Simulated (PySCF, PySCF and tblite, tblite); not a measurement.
# C₆H₈O₂: conformers and averaged spectra

Aim: find the conformers of C₆H₈O₂ (`CO[C@H]1C=CC(=O)C1`), weigh them, and average their properties.

Computed with tblite 0.8.0 (tight binding) and PySCF 2.14.0 (DFT, with response routines of our own); each step states its level. Atoms count from 0 throughout.

### 1 The starting structure

16 atoms, charge 0, multiplicity 1; geometry from: MMFF94s geometry.

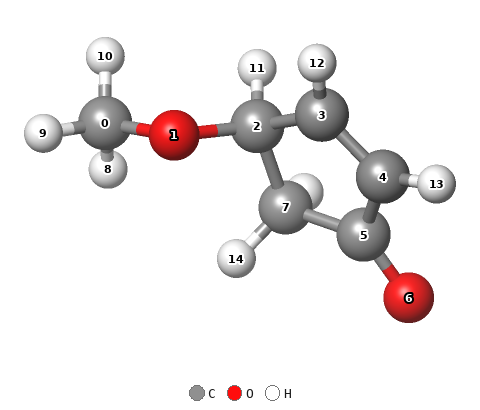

The starting geometry (carbon grey, oxygen red, hydrogen white), atoms numbered.

### 2 GFN2-xTB relaxation, conformer 1

What the job is given:

```
{"job": {"xc": "GFN2-xTB", "basis": "xTB", "kind": "relax"}, "charge": 0, "multiplicity": 1}
C     -2.397000    -0.353700     0.112900
O     -1.322000     0.567000     0.162500
C     -0.145100     0.067700    -0.481400
C      0.753900     1.246400    -0.709300
C      1.941200     1.143500    -0.092600
C      1.925800    -0.145600     0.595000
O      2.884700    -0.549600     1.240600
C      0.649300    -0.882100     0.402000
H     -2.140200    -1.304700     0.589100
H     -3.254000     0.086100     0.657500
H     -2.709600    -0.520500    -0.926500
H     -0.420500    -0.385800    -1.446200
H      0.443600     2.095800    -1.278200
H      2.766600     1.839200    -0.088500
H      0.166200    -1.071500     1.365900
H      0.849500    -1.823100    -0.114200
```

Launch:

```sh
$ OMP_NUM_THREADS=1 python ens_run.py task.json out
```

One launch serves the whole session.

The log of the run:

```text
step      E/eV     max force
  0    -680.61836    3.157
  1    -680.67559    3.206
  2    -680.74277    0.564
  3    -680.76389    0.627
  4    -680.77867    0.387
  5    -680.78234    0.131
  6    -680.78405    0.104
  7    -680.78478    0.089
  8    -680.78564    0.057
  9    -680.78619    0.053
 10    -680.78668    0.064
 11    -680.78698    0.054
 12    -680.78722    0.040
 13    -680.78722    0.040
 14    -680.78734    0.036
 15    -680.78776    0.032
 16    -680.78791    0.034
 17    -680.78823    0.041
 18    -680.78850    0.050
 19    -680.78878    0.065
 20    -680.78912    0.070
 21    -680.78959    0.060
 22    -680.79029    0.063
 23    -680.79093    0.061
 24    -680.79158    0.068
 25    -680.79225    0.070
 26    -680.79286    0.061
 27    -680.79333    0.064
 28    -680.79373    0.056
 29    -680.79420    0.071
 30    -680.79490    0.088
 31    -680.79602    0.100
 32    -680.79767    0.120
 33    -680.79967    0.122
 34    -680.80167    0.097
 35    -680.80329    0.103
 36    -680.80451    0.092
 37    -680.80469    0.194
 38    -680.80571    0.088
 39    -680.80598    0.063
 40    -680.80636    0.046
 41    -680.80656    0.057
 42    -680.80699    0.058
 43    -680.80724    0.035
 44    -680.80740    0.027
 45    -680.80749    0.021
 46    -680.80758    0.022
 47    -680.80767    0.025
 48    -680.80777    0.028
 49    -680.80787    0.026
 50    -680.80796    0.024
 51    -680.80802    0.017
 52    -680.80807    0.018
 53    -680.80812    0.016
 54    -680.80817    0.021
 55    -680.80822    0.021
 56    -680.80828    0.017
 57    -680.80834    0.019
 58    -680.80840    0.016
 59    -680.80843    0.016
 60    -680.80846    0.011
 61    -680.80847    0.007
 62    -680.80848    0.006
 63    -680.80848    0.005
 64    -680.80848    0.004
```

The energy fell by 0.190 eV, and the atoms moved 0.21 Å (root mean square).

**GFN2-xTB relaxation, conformer 2**

What the job is given:

```
{"job": {"xc": "GFN2-xTB", "basis": "xTB", "kind": "relax"}, "charge": 0, "multiplicity": 1}
C     -2.445700     0.001300     0.273100
O     -1.152400    -0.321900     0.716800
C     -0.161100    -0.281800    -0.305900
C      0.402500     1.111000    -0.387800
C      1.695800     1.189000    -0.056500
C      2.117700    -0.178700     0.243900
O      3.268000    -0.448100     0.571400
C      1.017800    -1.164100     0.076600
H     -2.476200     1.013600    -0.137700
H     -2.796000    -0.719000    -0.471300
H     -3.137200    -0.042300     1.127400
H     -0.597700    -0.601600    -1.266600
H     -0.202100     1.963500    -0.638100
H      2.342600     2.051500    -0.024200
H      0.844900    -1.717400     1.000800
H      1.271600    -1.845900    -0.733200
```

The log of the run:

```text
step      E/eV     max force
  0    -680.60835    3.225
  1    -680.65163    3.360
  2    -680.71808    0.501
  3    -680.74021    0.489
  4    -680.75481    0.443
  5    -680.75892    0.145
  6    -680.76115    0.125
  7    -680.76241    0.129
  8    -680.76388    0.082
  9    -680.76494    0.087
 10    -680.76578    0.091
 11    -680.76639    0.076
 12    -680.76701    0.071
 13    -680.76780    0.085
 14    -680.76889    0.107
 15    -680.77021    0.100
 16    -680.77138    0.073
 17    -680.77212    0.055
 18    -680.77259    0.048
 19    -680.77301    0.058
 20    -680.77346    0.066
 21    -680.77385    0.049
 22    -680.77417    0.045
 23    -680.77446    0.044
 24    -680.77483    0.054
 25    -680.77532    0.068
 26    -680.77595    0.083
 27    -680.77668    0.091
 28    -680.77752    0.081
 29    -680.77853    0.094
 30    -680.77977    0.108
 31    -680.78122    0.092
 32    -680.78283    0.106
 33    -680.78449    0.124
 34    -680.78611    0.126
 35    -680.78747    0.093
 36    -680.78835    0.089
 37    -680.78858    0.102
 38    -680.78943    0.083
 39    -680.78999    0.076
 40    -680.79074    0.054
 41    -680.79139    0.078
 42    -680.79202    0.075
 43    -680.79242    0.051
 44    -680.79264    0.032
 45    -680.79264    0.032
 46    -680.79272    0.030
 47    -680.79296    0.035
 48    -680.79301    0.033
 49    -680.79311    0.037
 50    -680.79322    0.036
 51    -680.79327    0.035
 52    -680.79335    0.031
 53    -680.79348    0.025
 54    -680.79354    0.023
 55    -680.79360    0.023
 56    -680.79366    0.018
 57    -680.79372    0.019
 58    -680.79378    0.020
 59    -680.79383    0.018
 60    -680.79388    0.016
 61    -680.79392    0.016
 62    -680.79394    0.012
 63    -680.79396    0.009
 64    -680.79397    0.008
 65    -680.79399    0.009
 66    -680.79400    0.010
 67    -680.79401    0.010
 68    -680.79402    0.010
 69    -680.79403    0.011
 70    -680.79405    0.010
 71    -680.79407    0.012
 72    -680.79409    0.012
 73    -680.79411    0.014
 74    -680.79412    0.013
 75    -680.79414    0.008
 76    -680.79415    0.007
 77    -680.79416    0.006
 78    -680.79416    0.005
 79    -680.79416    0.005
 80    -680.79417    0.005
 81    -680.79417    0.004
 82    -680.79417    0.004
 83    -680.79417    0.004
 84    -680.79418    0.003
```

The energy fell by 0.186 eV, and the atoms moved 0.22 Å (root mean square).

### 3 DFT optimisation, start 1: PBE0-D3(BJ)/def2-SVP

What the job is given:

```
{"job": {"kind": "geom", "xc": "PBE0", "basis": "def2-SVP", "d3": "d3bj", "grid": 1, "maxiter": 40}, "charge": 0, "multiplicity": 1}
C     -2.411845    -0.421225     0.049620
O     -1.415489     0.570390     0.079088
C     -0.175742     0.150477    -0.441559
C      0.739206     1.332653    -0.602894
C      1.952098     1.112112    -0.103737
C      2.032667    -0.229224     0.500241
O      3.011451    -0.780240     0.934858
C      0.624837    -0.803735     0.463548
H     -2.145824    -1.284399     0.669447
H     -3.313554     0.041428     0.445004
H     -2.597348    -0.766078    -0.975378
H     -0.338503    -0.313344    -1.432347
H      0.385768     2.228644    -1.082087
H      2.792264     1.782950    -0.122191
H      0.220251    -0.771229     1.477188
H      0.632164    -1.840235     0.129787
```

The log of the run:

```text
step      E/eV     max force
  0    -10426.24305   0.8206
  1    -10426.27633   0.1571
  2    -10426.27751   0.0359
  3    -10426.27745   0.0086
```

Wall time 61 s (1 thread of Intel Xeon at 2.70GHz, shared host); peak memory 0.6 GiB.

Gain 0.034 eV; displacement 0.02 Å root mean square.

### 4 DFT optimisation, start 2: PBE0-D3(BJ)/def2-SVP

What the job is given:

```
{"job": {"kind": "geom", "xc": "PBE0", "basis": "def2-SVP", "d3": "d3bj", "grid": 1, "maxiter": 40}, "charge": 0, "multiplicity": 1}
C     -2.474785     0.011056     0.220066
O     -1.230481    -0.480895     0.648812
C     -0.171297    -0.298505    -0.267205
C      0.369654     1.110504    -0.319440
C      1.680866     1.161473    -0.106271
C      2.224944    -0.185309     0.142998
O      3.381273    -0.489212     0.288022
C      1.037571    -1.131664     0.172081
H     -2.481210     1.103132     0.137786
H     -2.758601    -0.419340    -0.748605
H     -3.196539    -0.292449     0.975770
H     -0.512644    -0.589216    -1.277405
H     -0.275208     1.950506    -0.514543
H      2.304190     2.038151    -0.109213
H      0.877290    -1.472935     1.195708
H      1.217378    -2.006355    -0.449972
```

The log of the run:

```text
step      E/eV     max force
  0    -10426.21509   0.8179
  1    -10426.25013   0.2142
  2    -10426.25003   0.1154
  3    -10426.25166   0.0663
  4    -10426.25011   0.2181
  5    -10426.25201   0.0452
  6    -10426.25195   0.0582
  7    -10426.25210   0.0260
  8    -10426.25212   0.0095
```

Wall time 1.9 min (1 thread of Intel Xeon at 2.70GHz, shared host); peak memory 0.59 GiB.

Gain 0.037 eV; displacement 0.07 Å root mean square.

### 5 Shieldings, conformer 1: WP04/pcSseg-1 in chloroform

What the job is given:

```
{"job": {"xc": "WP04", "basis": "pcSseg-1", "solvent": "chloroform", "kind": "nmr", "pop": true}, "charge": 0, "multiplicity": 1}
C     -2.400873    -0.409522     0.053886
O     -1.407626     0.570562     0.078300
C     -0.179739     0.146959    -0.440146
C      0.731864     1.334171    -0.596378
C      1.960015     1.116337    -0.108639
C      2.029923    -0.233563     0.500310
O      3.005458    -0.776754     0.953820
C      0.618544    -0.812599     0.452266
H     -2.147223    -1.283246     0.684338
H     -3.323775     0.041016     0.443642
H     -2.591900    -0.774811    -0.974647
H     -0.340582    -0.308453    -1.442769
H      0.378270     2.246415    -1.082730
H      2.813376     1.795246    -0.134271
H      0.205813    -0.780709     1.473892
H      0.640856    -1.862104     0.127715
```

The log of the run:

```text
coarse grid: 13648 points
cycle   1  E = -392.1610908791  dE =  1.182e+00  |g| = 1.288e+00  |ddm| = 3.690e+00
cycle   2  E = -391.3020825278  dE =  8.590e-01  |g| = 2.404e+00  |ddm| = 3.694e+00
cycle   3  E = -392.4171108544  dE = -1.115e+00  |g| = 4.205e-01  |ddm| = 3.067e+00
cycle   4  E = -392.4536787885  dE = -3.657e-02  |g| = 1.405e-01  |ddm| = 4.220e-01
cycle   5  E = -392.4567250480  dE = -3.046e-03  |g| = 6.058e-02  |ddm| = 1.289e-01
cycle   6  E = -392.4574169775  dE = -6.919e-04  |g| = 9.781e-03  |ddm| = 5.144e-02
cycle   7  E = -392.4574327329  dE = -1.576e-05  |g| = 4.607e-03  |ddm| = 8.692e-03
cycle   8  E = -392.4574374331  dE = -4.700e-06  |g| = 1.196e-03  |ddm| = 3.724e-03
final grid: 132640 points
cycle   9  E = -392.5594500677  dE = -5.309e-05  |g| = 1.281e-02  |ddm| = 4.016e-02
cycle  10  E = -392.5593553577  dE =  9.471e-05  |g| = 2.547e-02  |ddm| = 2.674e-02
cycle  11  E = -392.5594816921  dE = -1.263e-04  |g| = 3.543e-03  |ddm| = 2.023e-02
cycle  12  E = -392.5594840449  dE = -2.353e-06  |g| = 5.018e-04  |ddm| = 2.625e-03
cycle  13  E = -392.5594840810  dE = -3.612e-08  |g| = 2.389e-04  |ddm| = 5.275e-04
cycle  14  E = -392.5594840921  dE = -1.103e-08  |g| = 4.550e-05  |ddm| = 1.977e-04
cycle  15  E = -392.5594840924  dE = -3.415e-10  |g| = 2.329e-05  |ddm| = 4.786e-05
converged SCF energy = -392.5594840924

GIAO shielding tensors (ppm)
atom      isotropic    diamagn.    paramagn.     s11        s22        s33       span
  0 C      113.205     244.101    -130.896     82.588     89.851    167.177     84.589
  1 O      275.688     400.525    -124.836    242.968    266.932    317.164     74.196
  2 C       90.112     247.990    -157.878     63.289     77.500    129.548     66.259
  3 C       -1.331     255.393    -256.724   -127.192     -6.214    129.412    256.604
  4 C       32.025     256.456    -224.431    -63.563     33.236    126.401    189.964
  5 C      -38.498     251.904    -290.402   -112.281    -56.028     52.816    165.097
  6 O     -234.626     399.870    -634.496   -725.321   -321.628    343.072   1068.393
  7 C      127.296     253.858    -126.563    113.528    126.073    142.286     28.757
  8 H       28.309      30.121      -1.813     24.355     26.929     33.642      9.287
  9 H       28.065      27.563       0.502     24.451     25.712     34.032      9.581
 10 H       28.428      28.853      -0.425     25.091     26.191     34.003      8.912
 11 H       27.219      31.984      -4.765     24.641     26.747     30.268      5.627
 12 H       23.971      30.853      -6.882     20.312     24.486     27.114      6.802
 13 H       25.420      29.989      -4.569     24.210     24.752     27.298      3.088
 14 H       29.314      31.742      -2.428     25.672     29.390     32.880      7.208
 15 H       29.034      31.129      -2.095     25.483     28.707     32.913      7.430
```

Run time: 44 s. Hardware: 1 thread of Intel Xeon at 2.70GHz, shared host; peak memory 1.1 GiB.

This run: HOMO -8.42 eV, LUMO -3.71 eV; dipole 4.23 D.

The fields below are evaluated on a grid from the run's orbitals.

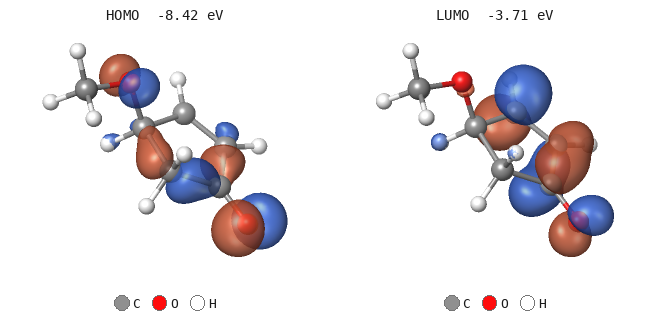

WP04/pcSseg-1 orbitals near the gap, drawn at the value that encloses 70 % of each; the two colours are the two signs.

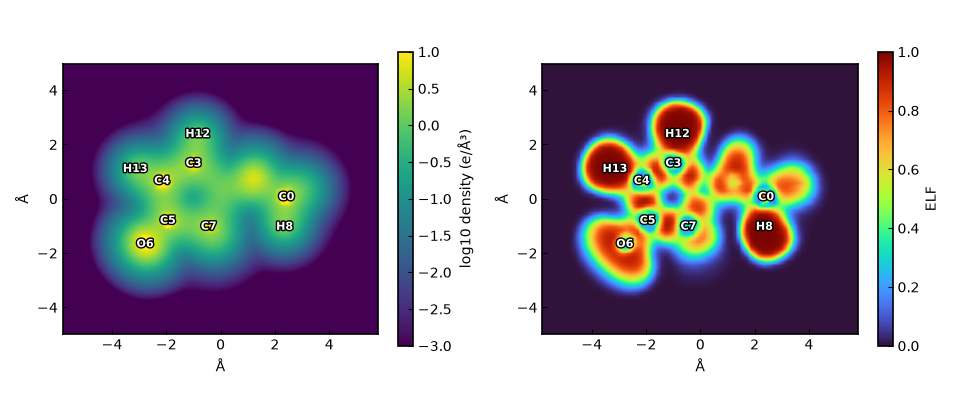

Density (left) and ELF (right) in a plane through or near 9 of the atoms.

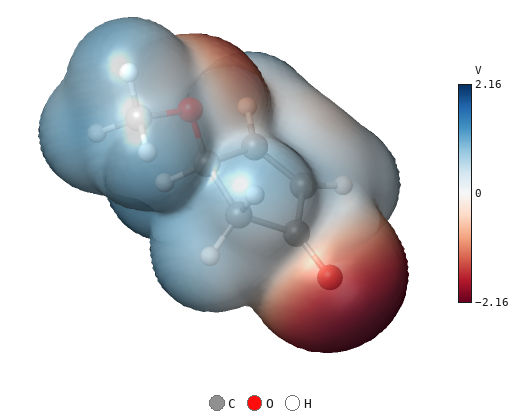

Electrostatic potential on the surface of density 0.002 e/bohr³; red is low, blue high. It runs from -2.16 V near O6 to 1.20 V near H12.

### 6 Single-point energy, conformer 1: CAM-B3LYP/def2-TZVP in chloroform

Changed since step 5:

```diff
@@ -1,2 +1,2 @@
-{"job": {"xc": "WP04", "basis": "pcSseg-1", "solvent": "chloroform", "kind": "nmr", "pop": true}, "charge": 0, "multiplicity": 1}
+{"job": {"xc": "CAM-B3LYP", "basis": "def2-TZVP", "solvent": "chloroform", "kind": "sp"}, "charge": 0, "multiplicity": 1}
 C     -2.400873    -0.409522     0.053886
```

The log of the run:

```text
coarse grid: 13648 points
cycle   1  E = -383.6694726455  dE =  1.490e+00  |g| = 9.776e-01  |ddm| = 3.160e+00
cycle   2  E = -383.4452507913  dE =  2.242e-01  |g| = 1.526e+00  |ddm| = 7.104e+00
cycle   3  E = -383.8447926259  dE = -3.995e-01  |g| = 1.257e-01  |ddm| = 5.251e+00
cycle   4  E = -383.8472531650  dE = -2.461e-03  |g| = 7.222e-02  |ddm| = 1.655e-01
cycle   5  E = -383.8481438102  dE = -8.906e-04  |g| = 1.620e-02  |ddm| = 1.059e-01
cycle   6  E = -383.8481962054  dE = -5.240e-05  |g| = 4.896e-03  |ddm| = 2.016e-02
cycle   7  E = -383.8482027057  dE = -6.500e-06  |g| = 1.130e-03  |ddm| = 1.877e-02
final grid: 132640 points
cycle   8  E = -383.8432827680  dE = -5.317e-05  |g| = 4.809e-03  |ddm| = 7.171e-02
cycle   9  E = -383.8432811211  dE =  1.647e-06  |g| = 5.972e-03  |ddm| = 8.855e-03
cycle  10  E = -383.8432876632  dE = -6.542e-06  |g| = 9.828e-04  |ddm| = 8.940e-03
cycle  11  E = -383.8432878224  dE = -1.593e-07  |g| = 2.840e-04  |ddm| = 1.675e-03
cycle  12  E = -383.8432878386  dE = -1.620e-08  |g| = 1.035e-04  |ddm| = 1.472e-03
cycle  13  E = -383.8432878408  dE = -2.162e-09  |g| = 3.055e-05  |ddm| = 2.705e-04
cycle  14  E = -383.8432878412  dE = -3.655e-10  |g| = 8.996e-06  |ddm| = 2.266e-04
converged SCF energy = -383.8432878412
```

It took 58 s on 1 thread of Intel Xeon at 2.70GHz, shared host; peak memory 1.3 GiB.

Key values: HOMO -8.69 eV, LUMO -0.32 eV; dipole 4.26 D.

### 7 Shieldings, conformer 2: WP04/pcSseg-1 in chloroform

What the job is given:

```
{"job": {"xc": "WP04", "basis": "pcSseg-1", "solvent": "chloroform", "kind": "nmr", "pop": false}, "charge": 0, "multiplicity": 1}
C     -2.473436    -0.016822     0.190399
O     -1.239961    -0.470135     0.658227
C     -0.172941    -0.285583    -0.232290
C      0.370002     1.127370    -0.250320
C      1.700507     1.170180    -0.099029
C      2.233031    -0.202369     0.085398
O      3.391611    -0.528482     0.147928
C      1.027577    -1.127541     0.186831
H     -2.499594     1.078996     0.034993
H     -2.753450    -0.502590    -0.765376
H     -3.229134    -0.270767     0.946314
H     -0.500270    -0.552563    -1.260667
H     -0.276662     1.996661    -0.395718
H      2.340837     2.053698    -0.107674
H      0.894822    -1.413369     1.242571
H      1.179461    -2.047742    -0.392997
```

The log of the run:

```text
coarse grid: 13648 points
cycle   1  E = -392.1599248845  dE =  1.182e+00  |g| = 1.290e+00  |ddm| = 3.698e+00
cycle   2  E = -391.2841537766  dE =  8.758e-01  |g| = 2.422e+00  |ddm| = 3.832e+00
cycle   3  E = -392.4184105568  dE = -1.134e+00  |g| = 4.125e-01  |ddm| = 3.190e+00
cycle   4  E = -392.4538842939  dE = -3.547e-02  |g| = 1.406e-01  |ddm| = 4.196e-01
cycle   5  E = -392.4569849694  dE = -3.101e-03  |g| = 6.279e-02  |ddm| = 1.345e-01
cycle   6  E = -392.4577212755  dE = -7.363e-04  |g| = 9.328e-03  |ddm| = 5.430e-02
cycle   7  E = -392.4577359460  dE = -1.467e-05  |g| = 3.814e-03  |ddm| = 7.689e-03
cycle   8  E = -392.4577390123  dE = -3.066e-06  |g| = 1.140e-03  |ddm| = 3.262e-03
final grid: 132640 points
cycle   9  E = -392.5589690730  dE = -5.124e-05  |g| = 1.259e-02  |ddm| = 4.272e-02
cycle  10  E = -392.5588785012  dE =  9.057e-05  |g| = 2.487e-02  |ddm| = 2.617e-02
cycle  11  E = -392.5589995385  dE = -1.210e-04  |g| = 3.480e-03  |ddm| = 2.003e-02
cycle  12  E = -392.5590018176  dE = -2.279e-06  |g| = 5.147e-04  |ddm| = 2.634e-03
cycle  13  E = -392.5590018551  dE = -3.755e-08  |g| = 2.446e-04  |ddm| = 5.388e-04
cycle  14  E = -392.5590018667  dE = -1.161e-08  |g| = 4.682e-05  |ddm| = 2.009e-04
cycle  15  E = -392.5590018671  dE = -3.541e-10  |g| = 2.528e-05  |ddm| = 4.966e-05
converged SCF energy = -392.5590018671

GIAO shielding tensors (ppm)
atom      isotropic    diamagn.    paramagn.     s11        s22        s33       span
  0 C      114.151     243.768    -129.618     80.975     93.651    167.826     86.851
  1 O      282.722     400.269    -117.547    242.697    284.457    321.011     78.314
  2 C       89.455     248.248    -158.792     62.529     77.124    128.714     66.185
  3 C        2.134     258.169    -256.035   -131.354     -6.276    144.031    275.385
  4 C       31.373     256.397    -225.024    -64.944     33.731    125.332    190.276
  5 C      -37.757     252.964    -290.721   -112.244    -56.671     55.645    167.889
  6 O     -233.804     398.886    -632.690   -727.977   -321.673    348.238   1076.214
  7 C      127.061     251.919    -124.858    110.783    124.210    146.191     35.408
  8 H       28.051      30.007      -1.957     24.007     26.394     33.751      9.744
  9 H       28.408      28.815      -0.407     24.866     26.394     33.964      9.097
 10 H       28.055      27.519       0.535     24.474     25.668     34.022      9.548
 11 H       27.302      32.300      -4.997     24.901     27.011     29.994      5.093
 12 H       23.647      32.332      -8.685     19.551     23.557     27.833      8.282
 13 H       25.386      30.647      -5.261     24.086     24.707     27.367      3.281
 14 H       29.293      30.363      -1.070     25.613     29.277     32.988      7.375
 15 H       28.987      29.396      -0.409     25.433     28.517     33.011      7.578
```

Run time: 41 s. Hardware: 1 thread of Intel Xeon at 2.70GHz, shared host; peak memory 1 GiB.

In short: HOMO -8.47 eV, LUMO -3.70 eV; dipole 5.35 D.

### 8 Single-point energy, conformer 2: CAM-B3LYP/def2-TZVP in chloroform

Changed since step 7:

```diff
@@ -1,2 +1,2 @@
-{"job": {"xc": "WP04", "basis": "pcSseg-1", "solvent": "chloroform", "kind": "nmr", "pop": false}, "charge": 0, "multiplicity": 1}
+{"job": {"xc": "CAM-B3LYP", "basis": "def2-TZVP", "solvent": "chloroform", "kind": "sp"}, "charge": 0, "multiplicity": 1}
 C     -2.473436    -0.016822     0.190399
```

The log of the run:

```text
coarse grid: 13648 points
cycle   1  E = -383.6681001277  dE =  1.489e+00  |g| = 9.798e-01  |ddm| = 3.168e+00
cycle   2  E = -383.4419521078  dE =  2.261e-01  |g| = 1.531e+00  |ddm| = 7.145e+00
cycle   3  E = -383.8445835118  dE = -4.026e-01  |g| = 1.239e-01  |ddm| = 5.262e+00
cycle   4  E = -383.8469852890  dE = -2.402e-03  |g| = 7.198e-02  |ddm| = 1.743e-01
cycle   5  E = -383.8478755385  dE = -8.902e-04  |g| = 1.660e-02  |ddm| = 1.123e-01
cycle   6  E = -383.8479300030  dE = -5.446e-05  |g| = 4.895e-03  |ddm| = 1.938e-02
cycle   7  E = -383.8479364945  dE = -6.492e-06  |g| = 1.136e-03  |ddm| = 1.883e-02
final grid: 132640 points
cycle   8  E = -383.8425338900  dE = -5.168e-05  |g| = 4.575e-03  |ddm| = 7.708e-02
cycle   9  E = -383.8425326151  dE =  1.275e-06  |g| = 5.518e-03  |ddm| = 8.592e-03
cycle  10  E = -383.8425382019  dE = -5.587e-06  |g| = 9.667e-04  |ddm| = 8.597e-03
cycle  11  E = -383.8425383551  dE = -1.532e-07  |g| = 2.762e-04  |ddm| = 1.644e-03
cycle  12  E = -383.8425383705  dE = -1.538e-08  |g| = 9.815e-05  |ddm| = 1.356e-03
cycle  13  E = -383.8425383725  dE = -2.058e-09  |g| = 2.996e-05  |ddm| = 2.426e-04
cycle  14  E = -383.8425383730  dE = -4.487e-10  |g| = 8.837e-06  |ddm| = 2.222e-04
converged SCF energy = -383.8425383730
```

It took 67 s on 1 thread of Intel Xeon at 2.70GHz, shared host; peak memory 1.3 GiB.

In short: HOMO -8.73 eV, LUMO -0.33 eV; dipole 5.29 D.

(Continued in part 2 of 2.)
